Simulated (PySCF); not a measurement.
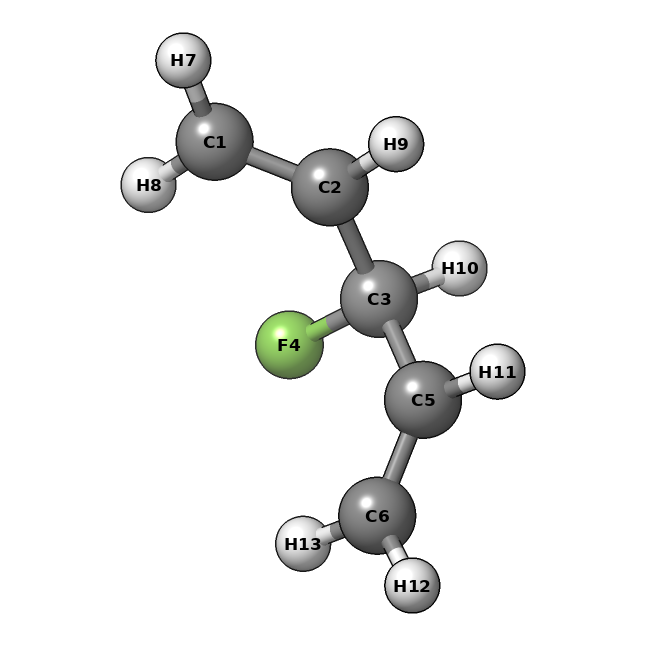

The computed structure is the end point of a PBE0-D3(BJ)/def2-SVP optimisation. No frequency run is at hand to confirm it as a minimum. Properties computed with delta-SCF UKS SCAN, pcX-2 on the ionised atom, pcseg-1 elsewhere, non-relativistic (PySCF 2.14.0).

Give the core-electron binding energies (to vacuum) of C1 1s, C2 1s, C3 1s, F4 1s.

| atom | level | binding energy (eV) |
| --- | --- | --- |
| C1 | 1s | 290.2 |
| C2 | 1s | 290.7 |
| C3 | 1s | 293.2 |
| F4 | 1s | 691.8 |

Run time: the PySCF run behind this (13 atoms in its input) needed 51 s of wall time on one thread of Arm Neoverse N1, with a peak memory of 0.58 GiB. The host was shared with other jobs.
